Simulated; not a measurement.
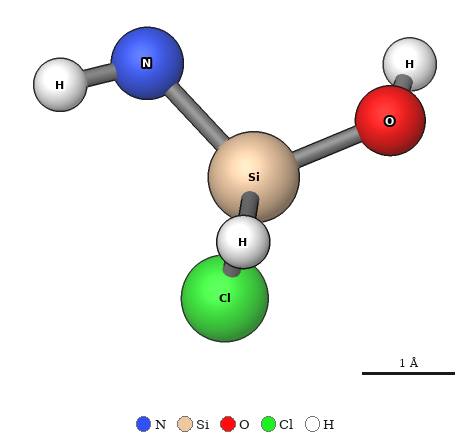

Fig. 1: The starting structure (ball-and-stick view, seen at a tilt). Bond lengths as drawn: Cl–Si 2.06 Å, H–N 1.02 Å, H–O 0.96 Å, H–Si 1.47 Å, N–Si 1.74 Å and O–Si 1.62 Å.

## Geometry relaxation, with input and output: SiNH$_{3}$ClO

The run: geometry relaxation of SiNH$_{3}$ClO, multiplicity 2, SMILES [NH][SiH](O)Cl. Method and program: HF/3-21G, UHF.

The geometry comes from this level: PBE0-D4/def2-TZVP.

## The input
```yaml
crystal:
  periodic: [false, false, false]
  atoms:
    - {symbol: "N", position_ang: [-0.309900, 1.111500, -0.879100]}
    - {symbol: Si, position_ang: [-0.073900, -0.114300, 0.330400]}
    - {symbol: O, position_ang: [1.465600, -0.630300, 0.304800]}
    - {symbol: Cl, position_ang: [-1.390000, -1.593900, -0.221000]}
    - {symbol: H, position_ang: [-1.151500, 1.677300, -0.756300]}
    - {symbol: H, position_ang: [-0.348600, 0.280200, 1.724700]}
    - {symbol: H, position_ang: [1.869600, -0.798400, -0.549200]}
basis:
  gaussian: {orbitals: 3-21G.json}
magnetization: {spin_polarized: true, initial_magnetization: 1}
hamiltonian: {xc: hf}
relax: {f_tol: 0.002}
output: {orbitals: {seedname: orbitals}}
```

Run as:
```bash
dft run molecule.yaml --threads 1 --pin off --max-ram 3480MiB --events-out events.jsonl --progress --plain --runs-dir runs
```

## The program's output
```
The last accepted step is kept in runs//last_step.txt (removed where the run ends without a failure and the disk answers)
Functional definition: HF
  name "HF"
  exchange = exact_x
  correlation = 0
609 factors; integrals over basis functions are off by at most 3.0e-4 eV
mean field evaluation 1: about -23809.5529 eV, gradient 2.3e1 eV
mean field evaluation 2: about -23809.6939 eV, gradient 2.3e1 eV
mean field evaluation 4: about -23812.2351 eV, gradient 2.0e0 eV
mean field evaluation 8: about -23812.2847 eV, gradient 1.5e-1 eV
mean field evaluation 16: about -23810.8424 eV, gradient 7.4e0 eV
mean field evaluation 32: about -23811.9607 eV, gradient 9.7e-1 eV
mean field -23812.28579988 eV, -875.0853625984 hartree, gradient 2.1e-5 eV, S^2 0.756420; 2 other end points of the search recorded, 0 dependent functions left out
the calculation of the forces begins
reference -23812.28579988 eV, -875.0853625984 hartree; 25, 24 occupied and 25, 26 virtual orbitals, 609 factors
relax step   1: F+E_penalty+E_count = -23812.28579988 eV  Δ(F+E_penalty+E_count) = +0.000e0 eV  max|allowed force component| = 2.222e0 eV/Å  Δτ_max = 0.0000 Å  (116 SCF iters, accepted)
these checks for a lower state are left out or cut short: starts, cluster_reference, orbital_swaps, neighbouring_geometries, increment
609 factors; integrals over basis functions are off by at most 3.0e-4 eV
mean field evaluation 64: about -23812.5190 eV, gradient 2.2e-5 eV
mean field -23812.51895950 eV, -875.0939310564 hartree, gradient 2.2e-5 eV, S^2 0.756972; 0 other end points of the search recorded, 0 dependent functions left out
[... from here on the field's lines of each further geometry are left out, up to the last ...]
relax step   2: F+E_penalty+E_count = -23812.51895950 eV  Δ(F+E_penalty+E_count) = -2.332e-1 eV  max|allowed force component| = 7.128e-1 eV/Å  Δτ_max = 0.1171 Å  (61 SCF iters, accepted)
relax step   3: F+E_penalty+E_count = -23812.54208920 eV  Δ(F+E_penalty+E_count) = -2.313e-2 eV  max|allowed force component| = 2.851e-1 eV/Å  Δτ_max = 0.0508 Å  (64 SCF iters, accepted)
relax step   4: F+E_penalty+E_count = -23812.55066219 eV  Δ(F+E_penalty+E_count) = -8.573e-3 eV  max|allowed force component| = 2.975e-1 eV/Å  Δτ_max = 0.0310 Å  (57 SCF iters, accepted)
relax step   5: F+E_penalty+E_count = -23812.55703159 eV  Δ(F+E_penalty+E_count) = -6.369e-3 eV  max|allowed force component| = 2.107e-1 eV/Å  Δτ_max = 0.0349 Å  (57 SCF iters, accepted)
relax step   6: F+E_penalty+E_count = -23812.54106069 eV  Δ(F+E_penalty+E_count) = +1.597e-2 eV  max|allowed force component| = 9.299e-1 eV/Å  Δτ_max = 0.0389 Å  (59 SCF iters, rejected (line search))
relax step   7: F+E_penalty+E_count = -23812.56013855 eV  Δ(F+E_penalty+E_count) = -3.107e-3 eV  max|allowed force component| = 2.317e-2 eV/Å  Δτ_max = 0.0190 Å  (59 SCF iters, accepted)
relax step   8: F+E_penalty+E_count = -23812.56173154 eV  Δ(F+E_penalty+E_count) = -1.593e-3 eV  max|allowed force component| = 2.552e-2 eV/Å  Δτ_max = 0.0483 Å  (60 SCF iters, accepted)
relax step   9: F+E_penalty+E_count = -23812.56125350 eV  Δ(F+E_penalty+E_count) = +4.780e-4 eV  max|allowed force component| = 2.827e-1 eV/Å  Δτ_max = 0.0552 Å  (60 SCF iters, rejected (line search))
relax step  10: F+E_penalty+E_count = -23812.56235697 eV  Δ(F+E_penalty+E_count) = -6.254e-4 eV  max|allowed force component| = 1.683e-2 eV/Å  Δτ_max = 0.0276 Å  (59 SCF iters, accepted)
relax step  11: F+E_penalty+E_count = -23812.56126612 eV  Δ(F+E_penalty+E_count) = +1.091e-3 eV  max|allowed force component| = 3.331e-1 eV/Å  Δτ_max = 0.0570 Å  (61 SCF iters, rejected (line search))
relax step  12: F+E_penalty+E_count = -23812.56262430 eV  Δ(F+E_penalty+E_count) = -2.673e-4 eV  max|allowed force component| = 4.471e-2 eV/Å  Δτ_max = 0.0285 Å  (57 SCF iters, accepted)
relax step  13: F+E_penalty+E_count = -23812.56293885 eV  Δ(F+E_penalty+E_count) = -3.145e-4 eV  max|allowed force component| = 2.059e-2 eV/Å  Δτ_max = 0.0297 Å  (62 SCF iters, accepted)
relax step  14: F+E_penalty+E_count = -23812.56298264 eV  Δ(F+E_penalty+E_count) = -4.379e-5 eV  max|allowed force component| = 3.306e-2 eV/Å  Δτ_max = 0.0145 Å  (60 SCF iters, accepted)
relax step  15: F+E_penalty+E_count = -23812.56301352 eV  Δ(F+E_penalty+E_count) = -3.088e-5 eV  max|allowed force component| = 4.344e-3 eV/Å  Δτ_max = 0.0047 Å  (62 SCF iters, accepted)
relax step  16: F+E_penalty+E_count = -23812.56301467 eV  Δ(F+E_penalty+E_count) = -1.146e-6 eV  max|allowed force component| = 1.173e-2 eV/Å  Δτ_max = 0.0074 Å  (63 SCF iters, accepted)
relax step  17: F+E_penalty+E_count = -23812.56301895 eV  Δ(F+E_penalty+E_count) = -4.285e-6 eV  max|allowed force component| = 3.241e-3 eV/Å  Δτ_max = 0.0011 Å  (60 SCF iters, accepted)
the calculation of the forces begins
reference -23812.56301978 eV, -875.0955502420 hartree; 25, 24 occupied and 25, 26 virtual orbitals, 609 factors
relax step  18: F+E_penalty+E_count = -23812.56301978 eV  Δ(F+E_penalty+E_count) = -8.294e-7 eV  max|allowed force component| = 3.475e-4 eV/Å  Δτ_max = 0.0007 Å  (60 SCF iters, accepted)
609 factors; integrals over basis functions are off by at most 3.7e-4 eV
mean field evaluation 224: about -23812.5515 eV, gradient 3.3e-1 eV
mean field evaluation 256: about -23811.7933 eV, gradient 3.8e-1 eV
```

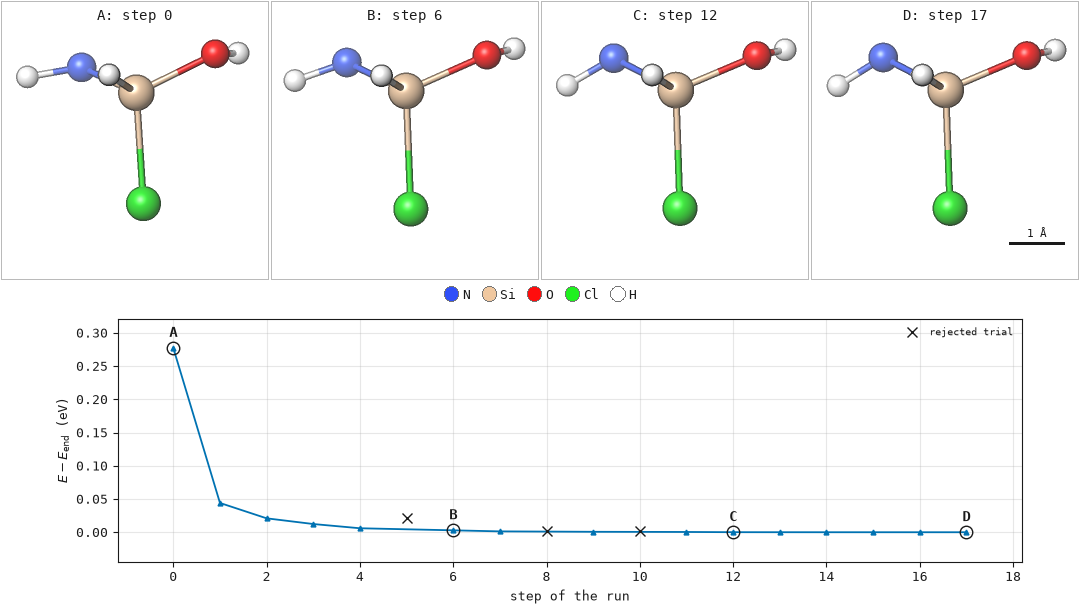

Fig. 2: Frames of the relaxation (ball-and-stick view, seen at a tilt) above the curves, on which the letters mark them (the first geometry is step 0 here and step 1 in the log).

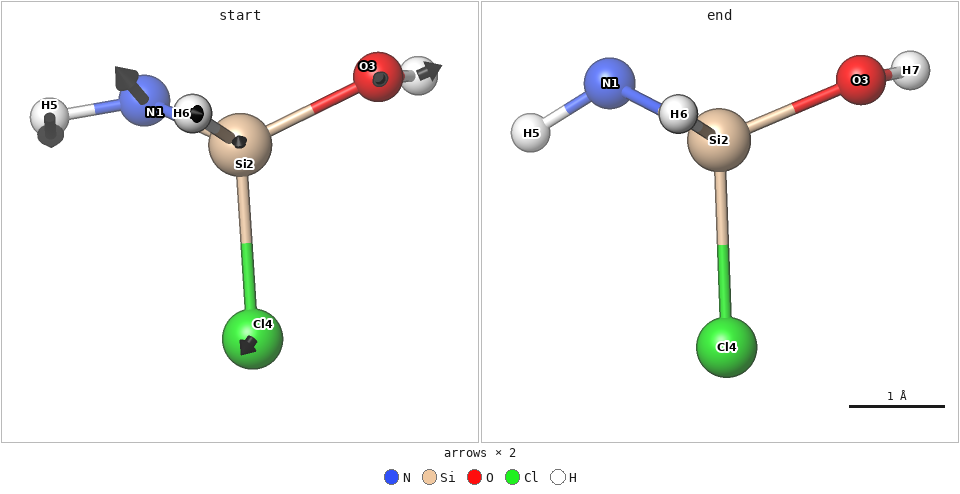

Fig. 3: Before (left) and after (right) the relaxation, at one scale (ball-and-stick view, seen at a tilt). The black arrows give the displacements, magnified 2 times. After 17 geometry steps the energy has fallen by 0.277 eV. The largest force component goes from 2.2 to 0.00035 eV/Å. The line search rejected the trial steps at points 5, 8, 10 (counted from 0) and went back. N1 moves most after the best rigid fit: 0.29 Å. Largest moves by element: N 0.29 Å, H 0.28 Å, Cl 0.11 Å, O 0.08 Å, Si 0.07 Å. Among the contacts that change: Si2–Cl4 2.056 → 2.190 Å, N1–Si2 1.738 → 1.775 Å, Si2–H6 1.475 → 1.459 Å, Si2–O3 1.624 → 1.639 Å. Among the angles that change: Si2–O3–H7 118.0° → 130.9°, Si2–N1–H5 114.8° → 122.5°, N1–Si2–Cl4 103.5° → 107.3°. (Atoms are counted from 1 in the order of the input.)

```
mean field -23812.56301978 eV, -875.0955502420 hartree, gradient 5.9e-6 eV, S^2 0.756998; 3 other end points of the search recorded, 0 dependent functions left out
the calculation of the forces begins
reference -23812.56301978 eV, -875.0955502420 hartree; 25, 24 occupied and 25, 26 virtual orbitals, 609 factors
Total energy: -23812.56301978 eV, -875.0955502420 hartree
Atom 0 at    -0.310995     1.323511    -0.676647 Å, force     0.000155    -0.000291     0.000110 eV/Å
Atom 1 at    -0.052064    -0.077847     0.381737 Å, force    -0.000020    -0.000134    -0.000184 eV/Å
Atom 2 at     1.471366    -0.663745     0.231075 Å, force    -0.000256     0.000251     0.000009 eV/Å
Atom 3 at    -1.498120    -1.614927    -0.204773 Å, force    -0.000124    -0.000348     0.000076 eV/Å
Atom 4 at    -1.232190     1.591055    -1.013241 Å, force     0.000134     0.000347    -0.000105 eV/Å
Atom 5 at    -0.316104     0.222000     1.784643 Å, force     0.000157     0.000016     0.000058 eV/Å
Atom 6 at     1.999407    -0.847947    -0.548494 Å, force    -0.000048     0.000160     0.000035 eV/Å
Dipole moment:     0.150557     0.401664    -0.109503 e Å
```

## Trajectory as extended XYZ (Å, eV, eV/Å), 18 frames, from step=1 to step=18
```
7
Properties=species:S:1:pos:R:3:forces:R:3 step=1 energy=-23812.28580
N    -0.3099    1.1115   -0.8791   -0.5758   1.0857  -0.6061
Si   -0.0739   -0.1143    0.3304    0.5236   0.9155   2.2219
O     1.4656   -0.6303    0.3048    0.8290  -0.3588  -0.4007
Cl   -1.3900   -1.5939   -0.2210   -1.4568  -1.6175  -0.5095
H    -1.1515    1.6773   -0.7563    0.1121   0.2327  -0.4203
H    -0.3486    0.2802    1.7247   -0.1160  -0.0633  -0.2245
H     1.8696   -0.7984   -0.5492    0.6840  -0.1944  -0.0607
7
Properties=species:S:1:pos:R:3:forces:R:3 step=2 energy=-23812.51896
N    -0.3148    1.1539   -0.8641   -0.3234   0.3350  -0.1149
Si   -0.0604   -0.1099    0.3473   -0.1595  -0.0030   0.7128
O     1.4947   -0.6397    0.2919    0.0270  -0.0811  -0.4981
Cl   -1.4716   -1.6733   -0.1938   -0.0193  -0.0318  -0.0255
H    -1.1574    1.7314   -0.8064    0.1819  -0.0565  -0.1742
H    -0.3626    0.2615    1.7341   -0.0067  -0.0714  -0.1002
H     1.9334   -0.7917   -0.5547    0.3000  -0.0912   0.2001
7
Properties=species:S:1:pos:R:3:forces:R:3 step=3 energy=-23812.54209
N    -0.3213    1.1724   -0.8522   -0.1312   0.0873   0.1113
Si   -0.0555   -0.0943    0.3715    0.0615  -0.1386   0.0379
O     1.4949   -0.6563    0.2783   -0.2385   0.1561  -0.2851
Cl   -1.4709   -1.6591   -0.1923   -0.0056   0.0316   0.0136
H    -1.1769    1.7307   -0.8533    0.1442  -0.0942  -0.0530
H    -0.3635    0.2389    1.7611    0.0563   0.0072  -0.0264
H     1.9545   -0.8002   -0.5588    0.1134  -0.0493   0.2017
7
Properties=species:S:1:pos:R:3:forces:R:3 step=4 energy=-23812.55066
N    -0.3178    1.1918   -0.8315   -0.0910  -0.0286   0.1204
Si   -0.0611   -0.0999    0.3722    0.2066  -0.0174  -0.1239
O     1.4927   -0.6520    0.2700   -0.2975   0.0853  -0.1998
Cl   -1.4916   -1.6551   -0.1897    0.0481   0.0567   0.0186
H    -1.1889    1.7206   -0.8800    0.1014  -0.0918   0.0018
H    -0.3487    0.2288    1.7642   -0.0002   0.0087   0.0202
H     1.9767   -0.8020   -0.5510    0.0325  -0.0128   0.1627
7
Properties=species:S:1:pos:R:3:forces:R:3 step=5 energy=-23812.55703
N    -0.3168    1.2134   -0.8102   -0.0678  -0.0173   0.0809
Si   -0.0602   -0.0961    0.3706    0.2107  -0.0020  -0.1141
O     1.4854   -0.6570    0.2602   -0.1998   0.0550  -0.1061
Cl   -1.4985   -1.6400   -0.1925    0.0130   0.0139   0.0031
H    -1.2084    1.6990   -0.8994    0.0762  -0.0710   0.0158
H    -0.3372    0.2246    1.7663   -0.0148   0.0202   0.0200
H     1.9970   -0.8118   -0.5408   -0.0175   0.0012   0.1003
7
Properties=species:S:1:pos:R:3:forces:R:3 step=6 energy=-23812.54106 accepted=F
N    -0.3188    1.2381   -0.7854    0.9157  -0.4287   0.0984
Si   -0.0487   -0.0935    0.3542   -0.5285   0.1787   0.2783
O     1.4738   -0.6586    0.2504    0.1031  -0.0724   0.2820
Cl   -1.5052   -1.6285   -0.1946    0.0289  -0.0063  -0.0302
H    -1.2122    1.6603   -0.8982   -0.9299   0.4641  -0.1634
H    -0.3288    0.2308    1.7513   -0.0006   0.0037  -0.0211
H     2.0012   -0.8165   -0.5234    0.4113  -0.1393  -0.4439
7
Properties=species:S:1:pos:R:3:forces:R:3 step=7 energy=-23812.56014
N    -0.3152    1.2254   -0.7956   -0.0041   0.0087   0.0232
Si   -0.0570   -0.0934    0.3677    0.0096   0.0118  -0.0096
O     1.4780   -0.6601    0.2522   -0.0087  -0.0061  -0.0174
Cl   -1.4984   -1.6348   -0.1951   -0.0021   0.0019  -0.0018
H    -1.2162    1.6838   -0.9039   -0.0093  -0.0115  -0.0060
H    -0.3348    0.2295    1.7641    0.0000   0.0058  -0.0021
H     2.0049   -0.8182   -0.5351    0.0146  -0.0106   0.0137
7
Properties=species:S:1:pos:R:3:forces:R:3 step=8 energy=-23812.56173
N    -0.3155    1.2597   -0.7616    0.0023   0.0255   0.0023
Si   -0.0511   -0.0839    0.3693   -0.0161   0.0105  -0.0223
O     1.4786   -0.6575    0.2454    0.0130  -0.0161   0.0205
Cl   -1.4924   -1.6228   -0.2052   -0.0139  -0.0203  -0.0037
H    -1.2378    1.6539   -0.9285   -0.0006  -0.0111   0.0001
H    -0.3287    0.2304    1.7667    0.0090   0.0088   0.0130
H     2.0081   -0.8478   -0.5318    0.0062   0.0027  -0.0100
7
Properties=species:S:1:pos:R:3:forces:R:3 step=9 energy=-23812.56125 accepted=F
N    -0.3121    1.2995   -0.7235   -0.2827   0.1014  -0.0719
Si   -0.0500   -0.0766    0.3683    0.0203  -0.0280   0.0302
O     1.4750   -0.6596    0.2394    0.0559  -0.0186  -0.0212
Cl   -1.4891   -1.6195   -0.2121   -0.0113   0.0049  -0.0028
H    -1.2547    1.6238   -0.9572    0.2657  -0.0812   0.0482
H    -0.3183    0.2328    1.7687   -0.0172   0.0057   0.0039
H     2.0104   -0.8683   -0.5293   -0.0308   0.0158   0.0136
7
Properties=species:S:1:pos:R:3:forces:R:3 step=10 energy=-23812.56236
N    -0.3116    1.2779   -0.7412   -0.0153   0.0133   0.0053
Si   -0.0507   -0.0822    0.3712   -0.0136   0.0067  -0.0101
O     1.4766   -0.6620    0.2428    0.0052  -0.0049   0.0123
Cl   -1.4938   -1.6209   -0.2068   -0.0064  -0.0056   0.0002
H    -1.2412    1.6365   -0.9467    0.0168  -0.0116  -0.0001
H    -0.3249    0.2311    1.7698    0.0039   0.0026   0.0030
H     2.0068   -0.8482   -0.5348    0.0094  -0.0006  -0.0105
7
Properties=species:S:1:pos:R:3:forces:R:3 step=11 energy=-23812.56127 accepted=F
N    -0.3047    1.3138   -0.6975   -0.3331   0.0848  -0.0988
Si   -0.0496   -0.0792    0.3758   -0.0077  -0.0010   0.0320
O     1.4733   -0.6681    0.2357    0.0114   0.0000  -0.0060
Cl   -1.4992   -1.6131   -0.2079    0.0040   0.0056  -0.0007
H    -1.2460    1.5987   -0.9873    0.3214  -0.0788   0.0821
H    -0.3186    0.2288    1.7769    0.0033  -0.0086  -0.0079
H     2.0061   -0.8489   -0.5415    0.0008  -0.0020  -0.0008
7
Properties=species:S:1:pos:R:3:forces:R:3 step=12 energy=-23812.56262
N    -0.3098    1.2946   -0.7192   -0.0169   0.0039  -0.0025
Si   -0.0524   -0.0828    0.3720    0.0296   0.0201   0.0311
O     1.4748   -0.6639    0.2398    0.0144  -0.0218  -0.0447
Cl   -1.5013   -1.6163   -0.2056    0.0002  -0.0110  -0.0055
H    -1.2411    1.6183   -0.9687    0.0115  -0.0021  -0.0035
H    -0.3185    0.2273    1.7730   -0.0132   0.0016  -0.0041
H     2.0096   -0.8451   -0.5369   -0.0256   0.0093   0.0292
7
Properties=species:S:1:pos:R:3:forces:R:3 step=13 energy=-23812.56294
N    -0.3099    1.3097   -0.6960    0.0090  -0.0019   0.0080
Si   -0.0517   -0.0800    0.3789    0.0201  -0.0015  -0.0141
O     1.4725   -0.6668    0.2343   -0.0206   0.0107   0.0081
Cl   -1.4996   -1.6144   -0.2063   -0.0007  -0.0038   0.0045
H    -1.2370    1.6023   -0.9933   -0.0026  -0.0006  -0.0012
H    -0.3177    0.2260    1.7806    0.0015  -0.0043  -0.0049
H     2.0048   -0.8447   -0.5439   -0.0068   0.0014  -0.0004
7
Properties=species:S:1:pos:R:3:forces:R:3 step=14 energy=-23812.56298
N    -0.3114    1.3182   -0.6843    0.0331  -0.0078   0.0103
Si   -0.0513   -0.0785    0.3802   -0.0100   0.0172   0.0062
O     1.4728   -0.6632    0.2330   -0.0004  -0.0039   0.0012
Cl   -1.4974   -1.6143   -0.2066   -0.0024  -0.0088   0.0007
H    -1.2349    1.5953   -1.0043   -0.0281   0.0080  -0.0097
H    -0.3167    0.2241    1.7827    0.0018  -0.0038  -0.0045
H     2.0001   -0.8495   -0.5464    0.0062  -0.0008  -0.0043
7
Properties=species:S:1:pos:R:3:forces:R:3 step=15 energy=-23812.56301
N    -0.3104    1.3204   -0.6814   -0.0009   0.0010   0.0010
Si   -0.0519   -0.0781    0.3811    0.0043  -0.0009   0.0013
O     1.4717   -0.6640    0.2321    0.0005  -0.0008  -0.0001
Cl   -1.4980   -1.6145   -0.2057   -0.0019  -0.0021   0.0010
H    -1.2336    1.5930   -1.0082   -0.0013   0.0030  -0.0023
H    -0.3164    0.2230    1.7838   -0.0007  -0.0006  -0.0018
H     1.9999   -0.8477   -0.5475   -0.0001   0.0004   0.0007
7
Properties=species:S:1:pos:R:3:forces:R:3 step=16 energy=-23812.56301
N    -0.3109    1.3246   -0.6754   -0.0117   0.0020  -0.0049
Si   -0.0518   -0.0776    0.3819   -0.0065   0.0033   0.0050
O     1.4716   -0.6634    0.2311    0.0015  -0.0012  -0.0001
Cl   -1.4977   -1.6148   -0.2050    0.0001  -0.0005  -0.0003
H    -1.2322    1.5900   -1.0143    0.0114  -0.0018   0.0034
H    -0.3161    0.2220    1.7848    0.0008  -0.0007  -0.0009
H     1.9985   -0.8486   -0.5489    0.0044  -0.0011  -0.0022
7
Properties=species:S:1:pos:R:3:forces:R:3 step=17 energy=-23812.56302
N    -0.3111    1.3239   -0.6763   -0.0002  -0.0008   0.0008
Si   -0.0521   -0.0777    0.3818    0.0025  -0.0004  -0.0032
O     1.4714   -0.6634    0.2309   -0.0009   0.0001   0.0015
Cl   -1.4979   -1.6148   -0.2050   -0.0005  -0.0006   0.0003
H    -1.2323    1.5907   -1.0135   -0.0001   0.0008  -0.0005
H    -0.3161    0.2220    1.7847    0.0002   0.0001   0.0012
H     1.9994   -0.8486   -0.5485   -0.0009   0.0007   0.0000
7
Properties=species:S:1:pos:R:3:forces:R:3 step=18 energy=-23812.56302
N    -0.3110    1.3235   -0.6766    0.0002  -0.0003   0.0001
Si   -0.0521   -0.0778    0.3817    0.0000  -0.0001  -0.0002
O     1.4714   -0.6637    0.2311   -0.0003   0.0003   0.0000
Cl   -1.4981   -1.6149   -0.2048   -0.0001  -0.0003   0.0001
H    -1.2322    1.5911   -1.0132    0.0001   0.0003  -0.0001
H    -0.3161    0.2220    1.7846    0.0002   0.0000   0.0001
H     1.9994   -0.8479   -0.5485    0.0000   0.0002   0.0000
```

## Results in brief

| quantity | value |
| --- | --- |
| outcome | converged |
| total energy | −875.095550 hartree |
| basis functions | 50 |
| largest force | 0.000 eV/Å |
| ⟨S²⟩ | 0.757 |
| SCF solution under orbital rotations | stable |
| HOMO (either spin) | −11.34 eV |
| LUMO (either spin) | 1.71 eV |
| dipole moment | 2.13 D |
| hardware | 1 thread of Arm Neoverse N1, 112 GiB of memory available, shared host |
| wall time | 45 s |
| peak memory | 0.13 GiB |
